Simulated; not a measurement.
# KCl (001) on TaC(001): work function and capacitance, part 2 of 5

Wanted: Δφ, ε and EOT of KCl (001) on TaC(001).

Plane-wave DFT, PBEsol-D3(BJ), built-in PAW.

So far, work function, upper face (eV): step 2 (the bare metal) 3.69.

## (3) Film on the metal, relaxed, 18 atoms, units 1

System of this step: 1 unit of KCl (001) on TaC(001). The cell holds 18 atoms: 8 Ta, 8 C, 1 K and 1 Cl. Its edges and angles: a = 4.448 Å, b = 4.448 Å, c = 27.561 Å, α = 90.0°, β = 90.0°, γ = 90.0°. Regions: metal, 16 atoms (8 Ta and 8 C); film, 2 atoms (1 K and 1 Cl). Vacuum lies along c.

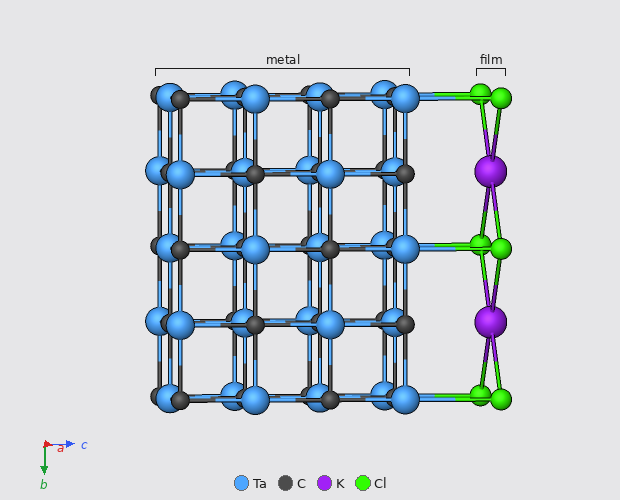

The cell of this step (tantalum blue, carbon dark grey, potassium purple, chlorine green). 1×2×1 cells are drawn. Some periodic images of atoms are drawn too.

The structure is relaxed first, because levels and dipoles at a surface follow the positions of the outer atoms.

Contents of input.yaml:

```yaml
crystal:
  lattice:
    - [4.44770165, 0.0, 0.0]
    - [0.0, 4.44770165, 0.0]
    - [0.0, 0.0, 27.560794733]
  atoms:
    - { symbol: Ta, position: [0.0, 0.5, 0.3265508156] }
    - { symbol: Ta, position: [0.5, 0.0, 0.3265508156] }
    - { symbol: C, position: [0.0, 0.0, 0.3265508156] }
    - { symbol: C, position: [0.5, 0.5, 0.3265508156] }
    - { symbol: Ta, position: [0.0, 0.0, 0.4076417856] }
    - { symbol: Ta, position: [0.5, 0.5, 0.4076417856] }
    - { symbol: C, position: [0.0, 0.5, 0.4076417856] }
    - { symbol: C, position: [0.5, 0.0, 0.4076417856] }
    - { symbol: Ta, position: [0.0, 0.5, 0.4887327556] }
    - { symbol: Ta, position: [0.5, 0.0, 0.4887327556] }
    - { symbol: C, position: [0.0, 0.0, 0.4887327556] }
    - { symbol: C, position: [0.5, 0.5, 0.4887327556] }
    - { symbol: Ta, position: [0.0, 0.0, 0.5698237255] }
    - { symbol: Ta, position: [0.5, 0.5, 0.5698237255] }
    - { symbol: C, position: [0.0, 0.5, 0.5698237255] }
    - { symbol: C, position: [0.5, 0.0, 0.5698237255] }
    - { symbol: K, position: [0.5, 0.5, 0.6734491844] }
    - { symbol: Cl, position: [0.0, 0.0, 0.6734491844] }
kpoints:
  mp_grid: { grid: [8, 8, 1] }
hamiltonian:
  xc: pbesol
  dispersion: d3bj
scf:
  occupations: { method: fermi_dirac, width: 0.1 }
  convergence: { dr2_threshold: 1.0e-09 }
efield:
  axis: 3
  dipole_correction: true
  ramp_position: 0.97
  ramp_width: 0.06
relax:
  f_tol: 0.01
  max_steps: 90
  constraints: [{ sites: [0, 1, 2, 3, 4, 5, 6, 7] }]
output:
  write_potential: true
  write_density: true
  volumetric_format: npy
```

Started as:

```
$ dft run input.yaml --threads 4 --pin off --max-ram 12288MiB --backend cpu --events-out ev --progress --plain --runs-dir out
```

Numbers of over 12 decimals in the logs are rounded to 6 here.

The log of the run:

```text
[...]
Crystal: 18 atoms, lattice volume = 545.209 Å³
Basis set: ecut = 420 eV, 10765 PW (Γ), exchange–correlation on 60×60×384 points (8 copies of the dense FFT grid, shifted against one another)
Bands: 94, of which v1, the nominal top of the filled ones, is band 76 counted from 1 (75 counted from 0)
Symmetry: 8 space group operations
[...]
k-points: 15 of 64
[...]
SCF iter   1: F=—  HF=-83017.058273 eV  |F-HF|=—  |Δ(HF+E_count)|=         —  Δρ=7.34e-3  dr2=5.27e-1  ethr=1.77e-3  p=0.181 e·Å  D=5.99e-2 V/Å  ΔV_dip=-1.65 eV  dr2_dipole=2.28e-3  V_vac-E_F(+/−)=2.18/3.84 eV  ⟨swp⟩=9.0  Hψ=6832  notcnv=0  defer=1
[...]
SCF iter  11: F=-83016.968704 eV  HF=-83016.968704 eV  |F-HF|=2.04e-10  |Δ(HF+E_count)|=  6.84e-10  Δρ=1.04e-7  dr2=8.74e-11  ethr=1.00e-12  p=0.169 e·Å  D=5.60e-2 V/Å  ΔV_dip=-1.54 eV  dr2_dipole=1.99e-12  V_vac-E_F(+/−)=1.95/3.49 eV  ⟨swp⟩=9.2  Hψ=8876  notcnv=0
SCF 1 converged in 11 iterations: F = -83016.968704 eV  dr2 = 8.74e-11
[...]
relax step   1: F+E_penalty+E_count = -83016.96870420 eV  Δ(F+E_penalty+E_count) = +0.000e0 eV  max|allowed force component| = 4.582e0 eV/Å  Δτ_max = 0.0000 Å  (11 SCF iters, accepted)
[...]
SCF iter  10: F=-83017.529561 eV  HF=-83017.529561 eV  |F-HF|=8.73e-11  |Δ(HF+E_count)|=   2.79e-9  Δρ=1.64e-7  dr2=3.63e-10  ethr=1.00e-12  p=0.162 e·Å  D=5.37e-2 V/Å  ΔV_dip=-1.48 eV  dr2_dipole=1.62e-13  V_vac-E_F(+/−)=1.96/3.44 eV  ⟨swp⟩=9.6  Hψ=9149  notcnv=0
SCF 2 converged in 10 iterations: F = -83017.529561 eV  dr2 = 3.63e-10
[...]
relax step   2: F+E_penalty+E_count = -83017.52956119 eV  Δ(F+E_penalty+E_count) = -5.609e-1 eV  max|allowed force component| = 5.977e-1 eV/Å  Δτ_max = 0.1948 Å  (10 SCF iters, accepted)
SCF iter   1: F=—  HF=-83017.626298 eV  |F-HF|=—  |Δ(HF+E_count)|=         —  Δρ=3.82e-3  dr2=2.22e-1  ethr=2.67e-3  p=0.162 e·Å  D=5.37e-2 V/Å  ΔV_dip=-1.48 eV  dr2_dipole=3.07e-2  V_vac-E_F(+/−)=1.96/3.44 eV  ⟨swp⟩=3.9  Hψ=2751  notcnv=0  defer=2
[...]
SCF iter  10: F=-83017.597719 eV  HF=-83017.597719 eV  |F-HF|=9.90e-10  |Δ(HF+E_count)|=  1.89e-10  Δρ=1.26e-7  dr2=1.16e-10  ethr=1.00e-12  p=0.196 e·Å  D=6.49e-2 V/Å  ΔV_dip=-1.79 eV  dr2_dipole=1.98e-12  V_vac-E_F(+/−)=1.64/3.43 eV  ⟨swp⟩=9.3  Hψ=9296  notcnv=0
SCF 3 converged in 10 iterations: F = -83017.597719 eV  dr2 = 1.16e-10
relax step   3: F+E_penalty+E_count = -83017.59771916 eV  Δ(F+E_penalty+E_count) = -6.816e-2 eV  max|allowed force component| = 3.244e-1 eV/Å  Δτ_max = 0.1216 Å  (10 SCF iters, accepted)
[...]
relax step   4: F+E_penalty+E_count = -83017.60508922 eV  Δ(F+E_penalty+E_count) = -7.370e-3 eV  max|allowed force component| = 1.187e-1 eV/Å  Δτ_max = 0.0188 Å  (9 SCF iters, accepted)
[...]
relax step   5: F+E_penalty+E_count = -83017.60627655 eV  Δ(F+E_penalty+E_count) = -1.187e-3 eV  max|allowed force component| = 2.497e-2 eV/Å  Δτ_max = 0.0097 Å  (8 SCF iters, accepted)
[...]
relax step   6: F+E_penalty+E_count = -83017.60638459 eV  Δ(F+E_penalty+E_count) = -1.080e-4 eV  max|allowed force component| = 1.722e-2 eV/Å  Δτ_max = 0.0100 Å  (7 SCF iters, accepted)
SCF iter   1: F=—  HF=-83017.606282 eV  |F-HF|=—  |Δ(HF+E_count)|=         —  Δρ=5.49e-5  dr2=1.26e-4  ethr=2.41e-7  p=0.193 e·Å  D=6.39e-2 V/Å  ΔV_dip=-1.76 eV  dr2_dipole=6.18e-5  V_vac-E_F(+/−)=1.67/3.43 eV  ⟨swp⟩=3.0  Hψ=2695  notcnv=0
[...]
SCF iter   6: F=-83017.606418 eV  HF=-83017.606418 eV  |F-HF|=9.46e-10  |Δ(HF+E_count)|=  2.47e-10  Δρ=1.48e-7  dr2=2.22e-10  ethr=1.00e-12  p=0.191 e·Å  D=6.35e-2 V/Å  ΔV_dip=-1.75 eV  dr2_dipole=6.53e-12  V_vac-E_F(+/−)=1.68/3.43 eV  ⟨swp⟩=9.9  Hψ=9402  notcnv=0
SCF 7 converged in 6 iterations: F = -83017.606418 eV  dr2 = 2.22e-10
relax step   7: F+E_penalty+E_count = -83017.60641762 eV  Δ(F+E_penalty+E_count) = -3.303e-5 eV  max|allowed force component| = 3.762e-3 eV/Å  Δτ_max = 0.0037 Å  (6 SCF iters, accepted)
NSCF: frozen V_eff on 15 k-points
[...]
SCF converged after 6 iterations
Free energy (F): -83017.606418 eV
[...]
Internal energy: -83017.333508 eV  (E = F + TS)
E sigma→0 (E₀):  -83017.469963 eV
Entropy (-TS):   -0.272910 eV (-15.162 meV/atom)
Fermi energy:    5.550184 eV
Dipole field:    D = 0.063523 V/Å  (p = 0.191396 e·Å, saw-weighted, corrected)
Work function:   Φ+ = 1.6799 eV   Φ− = 3.4307 eV
[...]
--- Forces (eV/Å), atoms counted from 1 ---
  atom   1  Ta    -0.00000000     0.00000000     2.82666841
  atom   2  Ta     0.00000000     0.00000000     2.82666841
  atom   3  C     -0.00000000     0.00000000    -1.32239756
  atom   4  C     -0.00000000     0.00000000    -1.16616456
  atom   5  Ta     0.00000000     0.00000000     0.26784826
  atom   6  Ta    -0.00000000     0.00000000     0.15085575
  atom   7  C     -0.00000000     0.00000000    -1.79229809
  atom   8  C      0.00000000     0.00000000    -1.79229809
  atom   9  Ta     0.00000000     0.00000000    -0.00035012
  atom  10  Ta     0.00000000     0.00000000    -0.00035012
  atom  11  C     -0.00000000     0.00000000     0.00137927
  atom  12  C     -0.00000000     0.00000000    -0.00179934
  atom  13  Ta    -0.00000000     0.00000000    -0.00127705
  atom  14  Ta     0.00000000     0.00000000     0.00376186
  atom  15  C     -0.00000000     0.00000000     0.00027265
  atom  16  C      0.00000000     0.00000000     0.00027265
  atom  17  K      0.00000000     0.00000000    -0.00103463
  atom  18  Cl    -0.00000000     0.00000000     0.00023165
  max |Σ_I F_I| component: 1.07e-5 eV/Å
--- Band table (eV; the first three rows and the last of 15) ---
  k-point 0: bands = [... 72 lower, 3.8720, 3.9518, 3.9518, 3.9931, 5.0045, 5.0045, 5.5025, 5.5025, ... 14 higher]
  k-point 1: bands = [... 72 lower, 3.8024, 3.9198, 4.0906, 4.2010, 4.2085, 5.3683, 5.4283, 5.5045, ... 14 higher]
  k-point 2: bands = [... 72 lower, 3.3590, 4.2607, 4.6838, 4.8640, 4.8705, 5.4663, 5.6950, 5.9072, ... 14 higher]
  k-point 14: bands = [... 72 lower, 5.9298, 6.4442, 6.4442, 7.0136, 7.0136, 7.0321, 7.0540, 7.3609, ... 14 higher]
--- Relaxed structure (7 steps of the walk, 7 accepted, 0 SCFs on fresh bases) ---
  F+E_penalty+E_count = -83017.60641762 eV   max|allowed force component| = 3.762e-3 eV/Å
  atoms:
    - { symbol: Ta, position: [0.0, 0.5, 0.3265508156] }
    - { symbol: Ta, position: [0.5, 0.0, 0.3265508156] }
    - { symbol: C, position: [0.0, 0.0, 0.3265508156] }
    - { symbol: C, position: [0.5, 0.5, 0.3265508156] }
    - { symbol: Ta, position: [0.0, 0.0, 0.4076417856] }
    - { symbol: Ta, position: [0.5, 0.5, 0.4076417856] }
    - { symbol: C, position: [0.0, 0.5, 0.4076417856] }
    - { symbol: C, position: [0.5, 0.0, 0.4076417856] }
    - { symbol: Ta, position: [0, 0.5, 0.486531] }
    - { symbol: Ta, position: [0.5, 0.0, 0.486531] }
    - { symbol: C, position: [0, 0.0, 0.488327] }
    - { symbol: C, position: [0.5, 0.5, 0.487302] }
    - { symbol: Ta, position: [0, 0.0, 0.565505] }
    - { symbol: Ta, position: [0.5, 0.5, 0.561255] }
    - { symbol: C, position: [0, 0.5, 0.569346] }
    - { symbol: C, position: [0.5, 0.0, 0.569346] }
    - { symbol: K, position: [0.5, 0.5, 0.675608] }
    - { symbol: Cl, position: [0, 0.0, 0.669152] }
```

The job ended after 2.5 min (4 threads of Arm Neoverse V1, shared host; peak memory 1.6 GiB).

Step by step:

| step | energy less that of the first step (eV) | largest force component (eV/Å) |
| --- | --- | --- |
| 1 | 0.0000 | 4.5817 |
| 2 | -0.5609 | 0.5977 |
| 3 | -0.6290 | 0.3244 |
| 4 | -0.6364 | 0.1187 |
| 5 | -0.6376 | 0.0250 |
| 6 | -0.6377 | 0.0172 |
| 7 | -0.6377 | 0.0038 |

Forces are held to the 8 operations that the run works with; a distortion that breaks them can't arise in this run.

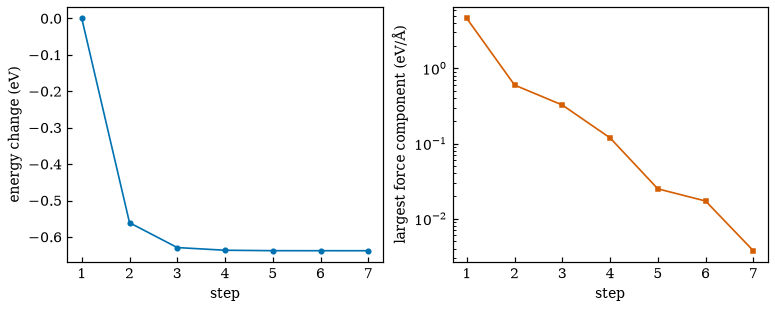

Energy and largest force along the relaxation.

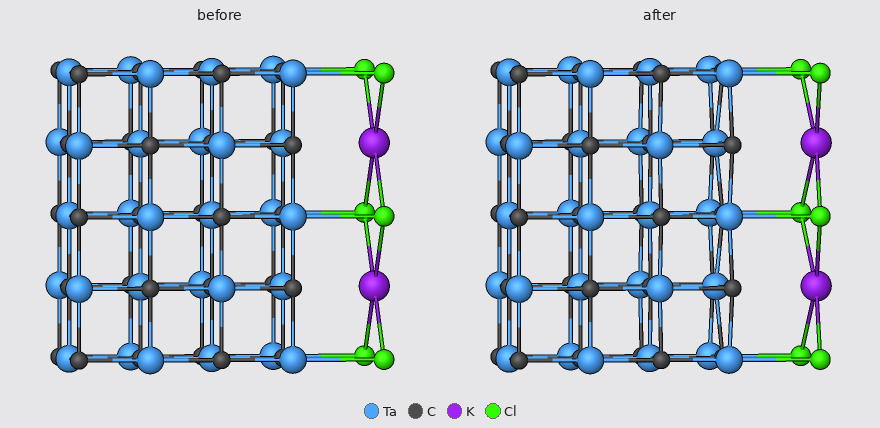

The structure before and after the relaxation, drawn at the same scale.

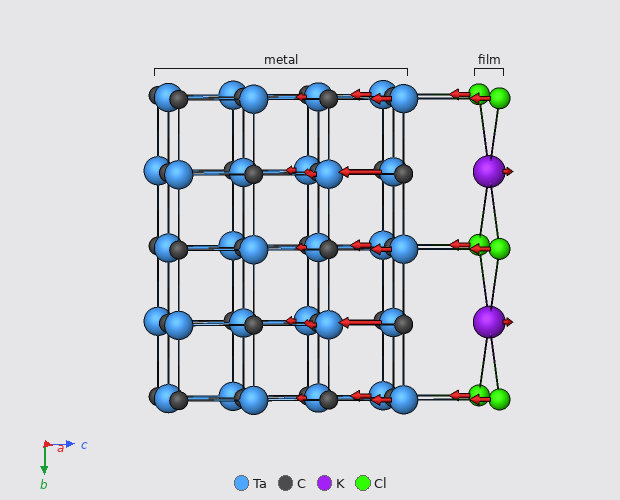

Displacements in the relaxation, exaggerated; the longest in the cell stands for 0.24 Å. 1×2×1 cells are drawn. Some periodic images of atoms are drawn too.

The atoms that moved most (Å):

| atom | dx | dy | dz | length |
| --- | --- | --- | --- | --- |
| Ta14 | 0.000 | 0.000 | -0.236 | 0.236 |
| Ta13 | 0.000 | 0.000 | -0.119 | 0.119 |
| Cl18 | 0.000 | 0.000 | -0.118 | 0.118 |
| Ta10 | 0.000 | 0.000 | -0.061 | 0.061 |
| Ta9 | 0.000 | 0.000 | -0.061 | 0.061 |
| K17 | 0.000 | 0.000 | 0.060 | 0.060 |
| C12 | 0.000 | 0.000 | -0.039 | 0.039 |
| C15 | 0.000 | 0.000 | -0.013 | 0.013 |

Final coordinates:

```cif
data_structure
_symmetry_space_group_name_H-M 'P 1'
_symmetry_Int_Tables_number 1
_cell_length_a 4.4477
_cell_length_b 4.4477
_cell_length_c 27.5608
_cell_angle_alpha 90.000
_cell_angle_beta 90.000
_cell_angle_gamma 90.000
_cell_volume 545.21
loop_
_atom_site_label
_atom_site_type_symbol
_atom_site_fract_x
_atom_site_fract_y
_atom_site_fract_z
_atom_site_occupancy
Ta1 Ta 0.00000 0.50000 0.32655 1
Ta2 Ta 0.50000 0.00000 0.32655 1
C3 C 0.00000 0.00000 0.32655 1
C4 C 0.50000 0.50000 0.32655 1
Ta5 Ta 0.00000 0.00000 0.40764 1
Ta6 Ta 0.50000 0.50000 0.40764 1
C7 C 0.00000 0.50000 0.40764 1
C8 C 0.50000 0.00000 0.40764 1
Ta9 Ta 0.00000 0.50000 0.48653 1
Ta10 Ta 0.50000 0.00000 0.48653 1
C11 C 0.00000 0.00000 0.48833 1
C12 C 0.50000 0.50000 0.48730 1
Ta13 Ta 0.00000 0.00000 0.56550 1
Ta14 Ta 0.50000 0.50000 0.56126 1
C15 C 0.00000 0.50000 0.56935 1
C16 C 0.50000 0.00000 0.56935 1
K17 K 0.50000 0.50000 0.67561 1
Cl18 Cl 0.00000 0.00000 0.66915 1
```

This step gave:

* energy at zero smearing: -83017.4700 eV
* work function, upper face: 1.680 eV
* work function, lower face: 3.431 eV
* dipole along the normal: 0.1914 e·Å
* step between the vacuum levels: -1.751 eV

Running mean over 2.235 and then 3.145 Å of the planar mean; the ramp of the sawtooth is left out. The electron's electrostatic potential energy less the Fermi level by z:

| z (Å) | electron's electrostatic potential energy less the Fermi level (eV) |
| --- | --- |
| 4 | 3.43 |
| 5 | 3.38 |
| 6 | 2.81 |
| 7 | -0.368 |
| 8 | -5.18 |
| 9 | -9.77 |
| 10 | -12.1 |
| 11 | -12.5 |
| 12 | -12.7 |
| 13 | -12.9 |
| 14 | -12.8 |
| 15 | -11.8 |
| 16 | -8.71 |
| 17 | -5.77 |
| 18 | -3.52 |
| 19 | -2.26 |
| 20 | -0.756 |
| 21 | 0.974 |
| 22 | 1.62 |
| 23 | 1.67 |
| 24 | 1.68 |

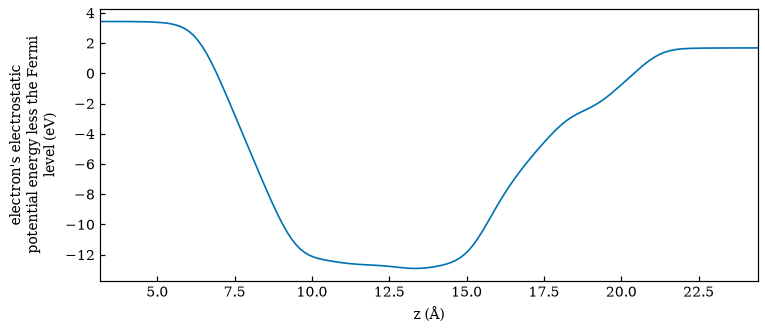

Electron's electrostatic potential energy less the Fermi level, plotted against z.

The relaxation took 7 steps and lowered the energy by 0.64 eV; the largest force on the free atoms ends at 0.0038 eV/Å.

The work function is now 1.68 eV, -2.01 eV from the bare metal.

## (4) Single point, 18 atoms, units 1, field 0.1 V/Å

A sawtooth potential applies the field, turning back in the middle of the vacuum. With the dipole correction the typed value is the field outside the slab. The induced dipole is small, so the SCF threshold is tight.

Contents of input.yaml:

```yaml
crystal:
  lattice:
    - [4.44770165, 0.0, 0.0]
    - [0.0, 4.44770165, 0.0]
    - [0.0, 0.0, 27.560794733]
  atoms:
    - { symbol: Ta, position: [0.0, 0.5, 0.3265508156] }
    - { symbol: Ta, position: [0.5, 0.0, 0.3265508156] }
    - { symbol: C, position: [0.0, 0.0, 0.3265508156] }
    - { symbol: C, position: [0.5, 0.5, 0.3265508156] }
    - { symbol: Ta, position: [0.0, 0.0, 0.4076417856] }
    - { symbol: Ta, position: [0.5, 0.5, 0.4076417856] }
    - { symbol: C, position: [0.0, 0.5, 0.4076417856] }
    - { symbol: C, position: [0.5, 0.0, 0.4076417856] }
    - { symbol: Ta, position: [0.0, 0.5, 0.4865306155] }
    - { symbol: Ta, position: [0.5, 0.0, 0.4865306155] }
    - { symbol: C, position: [0.0, 0.0, 0.4883270364] }
    - { symbol: C, position: [0.5, 0.5, 0.4873021521] }
    - { symbol: Ta, position: [0.0, 0.0, 0.5655046272] }
    - { symbol: Ta, position: [0.5, 0.5, 0.5612550631] }
    - { symbol: C, position: [0.0, 0.5, 0.5693457122] }
    - { symbol: C, position: [0.5, 0.0, 0.5693457122] }
    - { symbol: K, position: [0.5, 0.5, 0.6756084759] }
    - { symbol: Cl, position: [0.0, 0.0, 0.6691518006] }
kpoints:
  mp_grid: { grid: [8, 8, 1] }
hamiltonian:
  xc: pbesol
  dispersion: d3bj
scf:
  occupations: { method: fermi_dirac, width: 0.1 }
  convergence: { dr2_threshold: 1.0e-10 }
efield:
  axis: 3
  dipole_correction: true
  ramp_position: 0.97
  ramp_width: 0.06
  amplitude: 0.1
output:
  write_potential: true
  write_density: true
  volumetric_format: npy
```

The log of the run:

```text
[...]
Crystal: 18 atoms, lattice volume = 545.209 Å³
Basis set: ecut = 420 eV, 10765 PW (Γ)
Bands: 94, of which v1, the nominal top of the filled ones, is band 76 counted from 1 (75 counted from 0)
Symmetry: 8 space group operations
[...]
k-points: 15 of 64
[...]
SCF iter   1: F=—  HF=-83035.455493 eV  |F-HF|=—  |Δ(HF+E_count)|=         —  Δρ=8.78e-2  dr2=8.00e1  ethr=3.10e-3  p=0.140 e·Å  D=4.66e-2 V/Å  ΔV_dip=-1.28 eV  dr2_dipole=1.24e0  V_vac-E_F(+/−)=8.05/6.81 eV  ⟨swp⟩=8.5  Hψ=7123  notcnv=0  defer=16
[...]
SCF iter  16: F=-83017.632227 eV  HF=-83017.632227 eV  |F-HF|=5.82e-11  |Δ(HF+E_count)|=  1.46e-11  Δρ=4.05e-8  dr2=2.15e-11  ethr=1.00e-12  p=0.327 e·Å  D=1.09e-1 V/Å  ΔV_dip=-2.99 eV  dr2_dipole=6.22e-13  V_vac-E_F(+/−)=2.35/2.82 eV  ⟨swp⟩=18.1  Hψ=6207  notcnv=0
SCF 1 converged in 16 iterations: F = -83017.632227 eV  dr2 = 2.15e-11
[...]
SCF converged after 16 iterations
Free energy (F): -83017.632227 eV
[...]
Internal energy: -83017.359114 eV  (E = F + TS)
E sigma→0 (E₀):  -83017.495671 eV
Entropy (-TS):   -0.273113 eV (-15.173 meV/atom)
Fermi energy:    5.512057 eV
Dipole field:    D = 0.108625 V/Å  (p = 0.327288 e·Å, saw-weighted, corrected)
Work function:   not extracted (applied field tilts the vacuum); planar V_es + V_field profile in the machine report
[...]
--- Band table (eV; the first three rows and the last of 15) ---
  k-point 0: bands = [... 72 lower, 3.8366, 3.9142, 3.9142, 3.9554, 4.9671, 4.9671, 5.4651, 5.4651, ... 14 higher]
  k-point 1: bands = [... 72 lower, 3.7647, 3.8821, 4.0528, 4.1637, 4.1718, 5.3309, 5.3905, 5.4675, ... 14 higher]
  k-point 2: bands = [... 72 lower, 3.3218, 4.2237, 4.6459, 4.8265, 4.8333, 5.4291, 5.6452, 5.8802, ... 14 higher]
  k-point 14: bands = [... 72 lower, 5.9001, 6.3944, 6.3944, 6.9763, 6.9763, 6.9955, 7.0174, 7.3316, ... 14 higher]
```

Wall time 59 s (4 threads); peak memory 1.8 GiB.

The column dr2 measures how far the density is from self-consistency, as an energy; F and HF (Harris–Foulkes) agree once it is small.

Numbers from this step:

- energy at zero smearing: -83017.4957 eV
- dipole along the normal: 0.3273 e·Å

The dipole is 0.327 e·Å.

## (5) Atoms held, 18 atoms, units 1, field -0.1 V/Å

Edit input.yaml of step 4 so:

```diff
@@ -37,3 +37,3 @@
   ramp_width: 0.06
-  amplitude: 0.1
+  amplitude: -0.1
 output:
```

The log of the run:

```text
[...]
Crystal: 18 atoms, lattice volume = 545.209 Å³
Basis set: ecut = 420 eV, 10765 PW (Γ)
Bands: 94, of which v1, the nominal top of the filled ones, is band 76 counted from 1 (75 counted from 0)
Symmetry: 8 space group operations
[...]
k-points: 15 of 64
[...]
SCF iter   1: F=—  HF=-83035.490473 eV  |F-HF|=—  |Δ(HF+E_count)|=         —  Δρ=8.78e-2  dr2=8.00e1  ethr=3.10e-3  p=-0.140 e·Å  D=-4.66e-2 V/Å  ΔV_dip=1.28 eV  dr2_dipole=1.05e0  V_vac-E_F(+/−)=6.80/8.06 eV  ⟨swp⟩=8.6  Hψ=7129  notcnv=0  defer=16
[...]
SCF iter  21: F=-83017.594065 eV  HF=-83017.594065 eV  |F-HF|=1.46e-10  |Δ(HF+E_count)|=  5.38e-10  Δρ=6.10e-8  dr2=8.20e-11  ethr=1.00e-12  p=0.052 e·Å  D=1.72e-2 V/Å  ΔV_dip=-0.48 eV  dr2_dipole=8.54e-12  V_vac-E_F(+/−)=0.98/4.00 eV  ⟨swp⟩=18.9  Hψ=7996  notcnv=0
SCF 1 converged in 21 iterations: F = -83017.594065 eV  dr2 = 8.20e-11
[...]
SCF converged after 21 iterations
Free energy (F): -83017.594065 eV
[...]
Internal energy: -83017.321158 eV  (E = F + TS)
E sigma→0 (E₀):  -83017.457612 eV
Entropy (-TS):   -0.272908 eV (-15.162 meV/atom)
Fermi energy:    5.575724 eV
Dipole field:    D = 0.017237 V/Å  (p = 0.051935 e·Å, saw-weighted, corrected)
Work function:   not extracted (applied field tilts the vacuum); planar V_es + V_field profile in the machine report
[...]
--- Band table (eV; the first three rows and the last of 15) ---
  k-point 0: bands = [... 72 lower, 3.8956, 3.9769, 3.9769, 4.0183, 5.0297, 5.0297, 5.5275, 5.5275, ... 14 higher]
  k-point 1: bands = [... 72 lower, 3.8276, 3.9452, 4.1159, 4.2259, 4.2332, 5.3927, 5.4536, 5.5293, ... 14 higher]
  k-point 2: bands = [... 72 lower, 3.3840, 4.2853, 4.7091, 4.8890, 4.8956, 5.4912, 5.7316, 5.9199, ... 14 higher]
  k-point 14: bands = [... 72 lower, 5.9488, 6.4822, 6.4822, 7.0386, 7.0386, 7.0563, 7.0780, 7.3789, ... 14 higher]
```

Elapsed: 72 s, on 4 threads; peak memory 1.8 GiB.

Numbers from this step:

- energy at zero smearing: -83017.4576 eV
- dipole along the normal: 0.05194 e·Å

The dipole is 0.0519 e·Å.

[end of part 2 of 5]

[Logs are printed without paths, hosts, clocks, repeated set-up lines and the standing remarks that a program may print on its own settings, such as how far it seeks lower states.]

[Hosts, paths, dates, database ids (printed as entryN), source tags and the programs' standing remarks are cut or masked in the printed files.]

[Maps of the electrostatic potential energy from the program leave out the sawtooth potential of an applied field or a dipole correction, so their vacuum need not be flat; planar profiles and work functions include it.]
